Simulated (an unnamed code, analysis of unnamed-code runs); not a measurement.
# Li2O (Fm-3m): the host for defect calculations

Aim: the runs on the perfect crystal Li2O (Fm-3m) that a defect calculation needs first.

Calculated with the unnamed code; plane-wave PAW DFT, PBE; relaxation of the defect-free supercell from its symmetric sites, in the first sound run; inputs show where later runs differ.

## (1) The starting structure

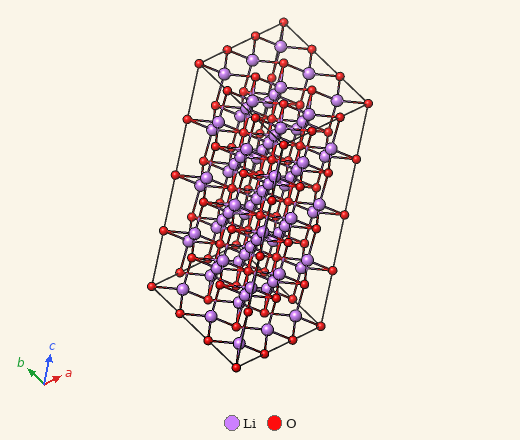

The cell as given, from a free direction (lithium purple, oxygen red). Some periodic images of atoms are drawn too.

The cell holds 108 atoms: 72 Li and 36 O. Cell: a = 9.813 Å, b = 9.813 Å, c = 13.084 Å, α = 60.0°, β = 60.0°, γ = 60.0°.

## (2) Defect free supercell relaxed from its symmetric sites

This cell, the one that will hold the defects, is built from the relaxed host. Its coarser k-points can move the atoms a little, so it is relaxed from the symmetric sites, as the reference for the test of stability.

pristine.symmetric/input.yaml

```yaml
crystal:
  lattice:
    - [0.0, 6.9386015106, 6.9386015106]
    - [6.9386015106, 0.0, 6.9386015106]
    - [9.2514686808, 9.2514686808, 0.0]
  atoms:
    - { symbol: Li, position: [0.25, 0.25, 0.1875] }
    - { symbol: Li, position: [0.0833333333, 0.0833333333, 0.0625] }
    - { symbol: O, position: [0.0, 0.0, 0.0] }
    - { symbol: Li, position: [0.25, 0.25, 0.4375] }
    - { symbol: Li, position: [0.0833333333, 0.0833333333, 0.3125] }
    - { symbol: O, position: [0.0, 0.0, 0.25] }
    - { symbol: Li, position: [0.25, 0.25, 0.6875] }
    - { symbol: Li, position: [0.0833333333, 0.0833333333, 0.5625] }
    - { symbol: O, position: [0.0, 0.0, 0.5] }
    - { symbol: Li, position: [0.25, 0.25, 0.9375] }
    - { symbol: Li, position: [0.0833333333, 0.0833333333, 0.8125] }
    - { symbol: O, position: [0.0, 0.0, 0.75] }
    - { symbol: Li, position: [0.25, 0.5833333333, 0.1875] }
    - { symbol: Li, position: [0.0833333333, 0.4166666667, 0.0625] }
    - { symbol: O, position: [0.0, 0.3333333333, 0.0] }
    - { symbol: Li, position: [0.25, 0.5833333333, 0.4375] }
    - { symbol: Li, position: [0.0833333333, 0.4166666667, 0.3125] }
    - { symbol: O, position: [0.0, 0.3333333333, 0.25] }
    - { symbol: Li, position: [0.25, 0.5833333333, 0.6875] }
    - { symbol: Li, position: [0.0833333333, 0.4166666667, 0.5625] }
    - { symbol: O, position: [0.0, 0.3333333333, 0.5] }
    - { symbol: Li, position: [0.25, 0.5833333333, 0.9375] }
    - { symbol: Li, position: [0.0833333333, 0.4166666667, 0.8125] }
    - { symbol: O, position: [0.0, 0.3333333333, 0.75] }
    - { symbol: Li, position: [0.25, 0.9166666667, 0.1875] }
    - { symbol: Li, position: [0.0833333333, 0.75, 0.0625] }
    - { symbol: O, position: [0.0, 0.6666666667, 0.0] }
    - { symbol: Li, position: [0.25, 0.9166666667, 0.4375] }
    - { symbol: Li, position: [0.0833333333, 0.75, 0.3125] }
    - { symbol: O, position: [0.0, 0.6666666667, 0.25] }
[... 72 atom lines left out ...]
    - { symbol: Li, position: [0.9166666667, 0.9166666667, 0.6875] }
    - { symbol: Li, position: [0.75, 0.75, 0.5625] }
    - { symbol: O, position: [0.6666666667, 0.6666666667, 0.5] }
    - { symbol: Li, position: [0.9166666667, 0.9166666667, 0.9375] }
    - { symbol: Li, position: [0.75, 0.75, 0.8125] }
    - { symbol: O, position: [0.6666666667, 0.6666666667, 0.75] }
basis:
  ecutwfc: 420
  xc_grid: 2
hamiltonian:
  xc: pbe
kpoints:
  mp_grid: { grid: [1, 1, 1] }
scf:
  occupations: { method: fermi_dirac, width: 0.01 }
  max_iter: 80
output:
  forces: true
relax:
  f_tol: 0.01
  max_steps: 60
  escape_saddle: false
checkpoint:
  write: "../pristine.symmetric.run"
  compress: false
  write_wavefunctions: false
  write_every: 100000
```

Command:

```bash
$ dft run input.yaml --threads 4 --pin off --max-ram 7536MiB --backend cpu --events-out ev --progress --plain --runs-dir out
```

Numbers of over 12 decimals in the logs are rounded to 6 here.

The log of the run:

```text
[... repeated set-up lines and file paths are left out, and long positions are rounded to six places ...]
Engine: dft, x86_64-unknown-linux-gnu
Pseudopotentials: kind: paw
Pseudopotential: Li, paw, valence charge 3, recommended cutoff 420 eV (normal), Li.paw
Pseudopotential: O, paw, valence charge 6, recommended cutoff 420 eV (normal), O.paw
Functional definition: PBE
  parameter kappa = 0.804
  parameter beta = 0.066725
  exchange = pbe_x(kappa = kappa, mu = beta*pi^2/3)
  correlation = pbe_c(beta = beta)
Crystal: 108 atoms, lattice volume = 890.809 Å³
Basis set: ecut = 420 eV, 17457 PW (Γ), exchange–correlation on 144×144×180 points (8 copies of the dense FFT grid, shifted against one another)
Bands: 324, of which v1, the nominal top of the filled ones, is band 216 counted from 1 (215 counted from 0)
Symmetry: 144 space group operations
Space group: Fm-3m (ITA 225), of the structure as read, at distance tolerance 9.6e-5 Å
k-points: 1
Non-local potential: Li, projectors of the file, l = 0: 3, l = 1: 2, l = 2: 1
Non-local potential: O, projectors of the file, l = 0: 2, l = 1: 2, l = 2: 1
PAW form: soft (Blöchl's): semilocal exchange-correlation on the pseudo side does not see the compensation charge
PAW one-centre angular grid: Li, 110 points (default); XC on 64 Gauss nodes
PAW one-centre angular grid: O, 110 points (default); XC on 64 Gauss nodes
Initial density: superposition of atomic densities (neutral atoms: chi_scale 0, normalization atom), corrected by the library's trained network
Initial wavefunctions: pseudopotential atomic-orbital guess
Functional: x = pbe(κ = 0.804, μ = 0.219515), c = pbe(β = 0.066725)
SCF iter   1: F=—  HF=-35274.638084 eV  |F-HF|=—  |Δ(HF+E_count)|=         —  Δρ=6.81e-4  dr2=1.80e-3  ethr=1.77e-3  ⟨swp⟩=6.0  Hψ=1406  notcnv=0  defer=37
preconditioner: auto → Resta (q_TF=auto, 2.418 Å⁻¹)  ε∞=2.9  [insulator: Δε(μ)=5.233 eV  Ē_g=15.130 eV  σ=0.010 eV  W_gap=1.00  n_scr=214 (ndim 8)  ℏωp=21.1 eV  f_vac=0.000  D(μ)=0.00/eV (n_scr^D=0)  ε∞_Penn≈2.9]
SCF iter   2: F=—  HF=-35274.629745 eV  |F-HF|=—  |Δ(HF+E_count)|=   8.34e-3  Δρ=3.36e-4  dr2=3.47e-4  ethr=4.17e-7  ⟨swp⟩=2.0  Hψ=525  notcnv=0  defer=101
SCF iter   3: F=—  HF=-35274.630771 eV  |F-HF|=—  |Δ(HF+E_count)|=   1.03e-3  Δρ=4.94e-5  dr2=1.35e-5  ethr=8.03e-8  ⟨swp⟩=2.0  Hψ=374  notcnv=0  defer=101
iter 4 did not close the SCF: its close was put off for the readings that it lacked (scf_convergence_deferred on its scf_iter line)
SCF iter   4: F=-35274.630801 eV  HF=-35274.630799 eV  |F-HF|=2.16e-6  |Δ(HF+E_count)|=   2.79e-5  Δρ=1.40e-5  dr2=1.61e-6  ethr=3.12e-9  ⟨swp⟩=2.0  Hψ=328  notcnv=0  defer=101
iter 5 did not close the SCF: its close was put off for the readings that it lacked (scf_convergence_deferred on its scf_iter line)
SCF iter   5: F=-35274.630801 eV  HF=-35274.630801 eV  |F-HF|=5.99e-8  |Δ(HF+E_count)|=   2.40e-6  Δρ=2.20e-6  dr2=4.80e-8  ethr=3.72e-10  ⟨swp⟩=3.0  Hψ=520  notcnv=0  defer=101
SCF iter   6: F=-35274.630801 eV  HF=-35274.630801 eV  |F-HF|=8.15e-10  |Δ(HF+E_count)|=   6.45e-8  Δρ=4.69e-7  dr2=2.11e-9  ethr=1.11e-11  ⟨swp⟩=1.0  Hψ=652  notcnv=0
SCF 1 converged in 6 iterations: F = -35274.630801 eV  dr2 = 2.11e-9
  greatest PAW one-centre occupation: 1.000 electrons in one spin orbital (limit 2), on the Li atom at site 106 (counted from 0), in its partial waves of l = 0
relax step   1: F+E_penalty+E_count = -35274.63080144 eV  Δ(F+E_penalty+E_count) = +0.000e0 eV  max|allowed force component| = 8.094e-3 eV/Å  Δτ_max = 0.0000 Å  (6 SCF iters, dr2 threshold 2.50e-6 eV, accepted)
Initial density: handed on by an earlier stage of this run
Initial wavefunctions: those handed on with the density
iter 1 solved again at ethr=1.95e-11 eV; its pass at ethr=3.10e-3 eV (dr2=8.44e-8 eV) is discarded
SCF iter   1: F=—  HF=-35274.630688 eV  |F-HF|=—  |Δ(HF+E_count)|=         —  Δρ=4.92e-6  dr2=9.37e-8  ethr=1.95e-11  ⟨swp⟩=2.0  Hψ=1133  notcnv=0  defer=98
SCF iter   2: F=—  HF=-35274.630801 eV  |F-HF|=—  |Δ(HF+E_count)|=   1.13e-4  Δρ=3.22e-6  dr2=5.55e-8  ethr=1.95e-11  ⟨swp⟩=2.0  Hψ=984  notcnv=0
iter 3 did not close the SCF: its close was put off for the readings that it lacked (scf_convergence_deferred on its scf_iter line)
SCF iter   3: F=-35274.630801 eV  HF=-35274.630801 eV  |F-HF|=2.91e-9  |Δ(HF+E_count)|=   1.54e-9  Δρ=1.92e-6  dr2=1.87e-8  ethr=1.29e-11  ⟨swp⟩=2.0  Hψ=331  notcnv=0  defer=98
iter 4 did not close the SCF: its close was put off for the readings that it lacked (scf_convergence_deferred on its scf_iter line)
SCF iter   4: F=-35274.630801 eV  HF=-35274.630801 eV  |F-HF|=1.38e-9  |Δ(HF+E_count)|=   5.60e-9  Δρ=6.25e-7  dr2=1.57e-9  ethr=4.32e-12  ⟨swp⟩=2.0  Hψ=331  notcnv=0  defer=98
iter 5 did not close the SCF: its close was put off for the readings that it lacked (scf_convergence_deferred on its scf_iter line)
SCF iter   5: F=-35274.630801 eV  HF=-35274.630801 eV  |F-HF|=2.91e-11  |Δ(HF+E_count)|=   2.10e-9  Δρ=2.21e-8  dr2=3.23e-12  ethr=1.00e-12  ⟨swp⟩=2.0  Hψ=313  notcnv=0  defer=98
SCF iter   6: F=-35274.630801 eV  HF=-35274.630801 eV  |F-HF|=2.18e-11  |Δ(HF+E_count)|=  2.18e-11  Δρ=2.49e-8  dr2=2.71e-12  ethr=1.00e-12  ⟨swp⟩=1.0  Hψ=551  notcnv=0
SCF 2 converged in 6 iterations: F = -35274.630801 eV  dr2 = 2.71e-12
relax step   2: F+E_penalty+E_count = -35274.63080144 eV  Δ(F+E_penalty+E_count) = -7.567e-10 eV  max|allowed force component| = 8.093e-3 eV/Å  Δτ_max = 0.0000 Å  (6 SCF iters, accepted)
SCF converged after 6 iterations
Free energy (F): -35274.630801 eV
Harris-Foulkes:  -35274.630801 eV  (|F-HF|=2.18e-11)
Internal energy: -35274.630801 eV  (E = F + TS)
E sigma→0 (E₀):  -35274.630801 eV
Fermi energy:    5.536696 eV
--- Per-component energies (eV) ---
  E_band       = -6262.276854
  E_kinetic    = 8014.023597
  E_local      = -20489.359084  (includes V_loc(G=0)·N_el)
  E_nonlocal   = -651.366984
  E_hartree    = 6778.752720
  E_xc         = -3511.569297
  E_vxc        = -4493.886921  (∫ρ·V_xc dr)
  E_paw        = -7208.014279  (= ΣΔE_a)
  E_vpaw       = -2199.287216  (= ΣTr[D̂ρ^β])
  E_aug_tail   = 0.094147  (compensation charges beyond the density's cutoff)
  E_ewald      = -18207.191621
  E_smearing   = -0.000000  (= −TS)
  E_closure    = -0.000000  (closes the sum)
  Σ components = -35274.630801   (vs F -35274.630801, Δ=0.00e0)
--- Forces (eV/Å), atoms counted from 1 ---
  atom   1  Li     0.00809346     0.00809346    -0.00688904
  atom   2  Li    -0.00809346    -0.00809346     0.00688904
  atom   3  O      0.00000000    -0.00000000    -0.00000000
  atom   4  Li     0.00809346     0.00809346    -0.00688904
[...]
atom  17  Li    -0.00809346    -0.00809346     0.00688904
  atom  18  O      0.00000000    -0.00000000     0.00000000
  atom  19  Li     0.00809346     0.00809346    -0.00688904
  atom  20  Li    -0.00809346    -0.00809346     0.00688904
  atom  21  O      0.00000000     0.00000000    -0.00000000
  atom  22  Li     0.00809346     0.00809346    -0.00688904
  atom  23  Li    -0.00809346    -0.00809346     0.00688904
  atom  24  O      0.00000000     0.00000000     0.00000000
  atom  25  Li     0.00809346     0.00809346    -0.00688904
  atom  26  Li    -0.00809346    -0.00809346     0.00688904
  atom  27  O     -0.00000000     0.00000000    -0.00000000
  atom  28  Li     0.00809346     0.00809346    -0.00688904
  atom  29  Li    -0.00809346    -0.00809346     0.00688904
  atom  30  O     -0.00000000    -0.00000000    -0.00000000
  atom  31  Li     0.00809346     0.00809346    -0.00688904
  atom  32  Li    -0.00809346    -0.00809346     0.00688904
  atom  33  O      0.00000000    -0.00000000    -0.00000000
  atom  34  Li     0.00809346     0.00809346    -0.00688904
  atom  35  Li    -0.00809346    -0.00809346     0.00688904
  atom  36  O      0.00000000     0.00000000    -0.00000000
  atom  37  Li     0.00809346     0.00809346    -0.00688904
  atom  38  Li    -0.00809346    -0.00809346     0.00688904
  atom  39  O      0.00000000     0.00000000    -0.00000000
  atom  40  Li     0.00809346     0.00809346    -0.00688904
[...]
atom  97  Li     0.00809346     0.00809346    -0.00688904
  atom  98  Li    -0.00809346    -0.00809346     0.00688904
  atom  99  O      0.00000000    -0.00000000     0.00000000
  atom 100  Li     0.00809346     0.00809346    -0.00688904
  atom 101  Li    -0.00809346    -0.00809346     0.00688904
  atom 102  O      0.00000000    -0.00000000     0.00000000
  atom 103  Li     0.00809346     0.00809346    -0.00688904
  atom 104  Li    -0.00809346    -0.00809346     0.00688904
  atom 105  O      0.00000000    -0.00000000     0.00000000
  atom 106  Li     0.00809346     0.00809346    -0.00688904
  atom 107  Li    -0.00809346    -0.00809346     0.00688904
  atom 108  O     -0.00000000     0.00000000    -0.00000000
  max |Σ_I F_I| component: 2.25e-16 eV/Å
--- Relaxed structure (2 steps of the walk, 2 accepted, 0 SCFs on fresh bases) ---
  F+E_penalty+E_count = -35274.63080144 eV   max|allowed force component| = 8.093e-3 eV/Å
  atoms:
    - { symbol: Li, position: [0.25, 0.25, 0.1875] }
    - { symbol: Li, position: [0.083333, 0.083333, 0.062500] }
    - { symbol: O, position: [0.0, 0.0, 0.0] }
    - { symbol: Li, position: [0.25, 0.25, 0.437500] }
    - { symbol: Li, position: [0.083333, 0.083333, 0.3125] }
    - { symbol: O, position: [0.0, 0.0, 0.25] }
    - { symbol: Li, position: [0.25, 0.25, 0.6875] }
    - { symbol: Li, position: [0.083333, 0.083333, 0.5625] }
    - { symbol: O, position: [0.0, 0.0, 0.5] }
    - { symbol: Li, position: [0.25, 0.25, 0.9375] }
    - { symbol: Li, position: [0.083333, 0.083333, 0.8125] }
    - { symbol: O, position: [0.0, 0.0, 0.75] }
    - { symbol: Li, position: [0.25, 0.583333, 0.1875] }
    - { symbol: Li, position: [0.083333, 0.416667, 0.0625] }
    - { symbol: O, position: [0.0, 0.333333, 0.0] }
    - { symbol: Li, position: [0.25, 0.583333, 0.437500] }
    - { symbol: Li, position: [0.083333, 0.416667, 0.312500] }
    - { symbol: O, position: [2.7755575615628914e-17, 0.333333, 0.250000] }
    - { symbol: Li, position: [0.25, 0.583333, 0.6875] }
    - { symbol: Li, position: [0.083333, 0.416667, 0.5625] }
    - { symbol: O, position: [2.7755575615628914e-17, 0.333333, 0.5] }
    - { symbol: Li, position: [0.250000, 0.583333, 0.9375] }
    - { symbol: Li, position: [0.083333, 0.416667, 0.812500] }
    - { symbol: O, position: [2.7755575615628914e-17, 0.333333, 0.750000] }
    - { symbol: Li, position: [0.25, 0.916667, 0.1875] }
    - { symbol: Li, position: [0.083333, 0.75, 0.0625] }
    - { symbol: O, position: [0.0, 0.666667, 0.0] }
    - { symbol: Li, position: [0.25, 0.916667, 0.437500] }
    - { symbol: Li, position: [0.083333, 0.75, 0.312500] }
    - { symbol: O, position: [0.0, 0.666667, 0.250000] }
    - { symbol: Li, position: [0.250000, 0.916667, 0.6875] }
    - { symbol: Li, position: [0.083333, 0.750000, 0.5625] }
    - { symbol: O, position: [5.551115123125783e-17, 0.666667, 0.500000] }
    - { symbol: Li, position: [0.25, 0.916667, 0.9375] }
    - { symbol: Li, position: [0.083333, 0.750000, 0.8125] }
    - { symbol: O, position: [5.551115123125783e-17, 0.666667, 0.75] }
    - { symbol: Li, position: [0.583333, 0.25, 0.1875] }
    - { symbol: Li, position: [0.416667, 0.083333, 0.0625] }
    - { symbol: O, position: [0.333333, 0.0, 0.0] }
    - { symbol: Li, position: [0.583333, 0.25, 0.437500] }
    - { symbol: Li, position: [0.416667, 0.083333, 0.312500] }
    - { symbol: O, position: [0.333333, 2.7755575615628914e-17, 0.250000] }
    - { symbol: Li, position: [0.583333, 0.25, 0.6875] }
    - { symbol: Li, position: [0.416667, 0.083333, 0.5625] }
    - { symbol: O, position: [0.333333, 2.7755575615628914e-17, 0.5] }
    - { symbol: Li, position: [0.583333, 0.250000, 0.9375] }
    - { symbol: Li, position: [0.416667, 0.083333, 0.812500] }
    - { symbol: O, position: [0.333333, 2.7755575615628914e-17, 0.750000] }
    - { symbol: Li, position: [0.583333, 0.583333, 0.1875] }
    - { symbol: Li, position: [0.416667, 0.416667, 0.062500] }
    - { symbol: O, position: [0.333333, 0.333333, 0.0] }
    - { symbol: Li, position: [0.583333, 0.583333, 0.437500] }
    - { symbol: Li, position: [0.416667, 0.416667, 0.312500] }
    - { symbol: O, position: [0.333333, 0.333333, 0.250000] }
    - { symbol: Li, position: [0.583333, 0.583333, 0.687500] }
    - { symbol: Li, position: [0.416667, 0.416667, 0.5625] }
    - { symbol: O, position: [0.333333, 0.333333, 0.5] }
    - { symbol: Li, position: [0.583333, 0.583333, 0.937500] }
    - { symbol: Li, position: [0.416667, 0.416667, 0.812500] }
    - { symbol: O, position: [0.333333, 0.333333, 0.750000] }
[...]
- { symbol: O, position: [0.333333, 0.666667, -5.551115123125783e-17] }
[...]
- { symbol: O, position: [0.333333, 0.666667, 0.250000] }
[...]
- { symbol: O, position: [0.333333, 0.666667, 0.500000] }
[...]
- { symbol: O, position: [0.333333, 0.666667, 0.750000] }
[...]
- { symbol: O, position: [0.666667, 0.0, 0.0] }
[...]
- { symbol: O, position: [0.666667, 0.0, 0.250000] }
[...]
- { symbol: O, position: [0.666667, 5.551115123125783e-17, 0.500000] }
[...]
- { symbol: O, position: [0.666667, 5.551115123125783e-17, 0.75] }
[...]
- { symbol: O, position: [0.666667, 0.333333, -5.551115123125783e-17] }
[...]
- { symbol: O, position: [0.666667, 0.333333, 0.250000] }
    - { symbol: Li, position: [0.916667, 0.583333, 0.687500] }
    - { symbol: Li, position: [0.750000, 0.416667, 0.5625] }
    - { symbol: O, position: [0.666667, 0.333333, 0.500000] }
    - { symbol: Li, position: [0.916667, 0.583333, 0.937500] }
    - { symbol: Li, position: [0.750000, 0.416667, 0.812500] }
    - { symbol: O, position: [0.666667, 0.333333, 0.750000] }
    - { symbol: Li, position: [0.916667, 0.916667, 0.1875] }
    - { symbol: Li, position: [0.75, 0.75, 0.0625] }
    - { symbol: O, position: [0.666667, 0.666667, 0.0] }
    - { symbol: Li, position: [0.916667, 0.916667, 0.437500] }
    - { symbol: Li, position: [0.75, 0.75, 0.312500] }
    - { symbol: O, position: [0.666667, 0.666667, 0.250000] }
    - { symbol: Li, position: [0.916667, 0.916667, 0.6875] }
    - { symbol: Li, position: [0.75, 0.75, 0.562500] }
    - { symbol: O, position: [0.666667, 0.666667, 0.500000] }
    - { symbol: Li, position: [0.916667, 0.916667, 0.9375] }
    - { symbol: Li, position: [0.75, 0.75, 0.812500] }
    - { symbol: O, position: [0.666667, 0.666667, 0.750000] }
```

Wall time 6.4 s (4 threads of Intel Xeon Platinum 8488C (Sapphire Rapids), shared host); peak memory 1.2 GiB.

No atom moved by 0.005 Å in the relaxation.

[end of part 1 of 2]

[Logs are printed without paths, hosts, clocks, repeated set-up lines and the standing remarks that a program may print on its own settings, such as how far it seeks lower states.]

[Hosts, paths, dates, database ids (printed as entryN), source tags and the programs' standing remarks are cut or masked in the printed files.]

[Runs of the host that timed out are not shown.]

[For some hosts the program warned that the k-mesh of the response run may be too coarse for force constants and the static dielectric constant; such warnings are not always shown.]
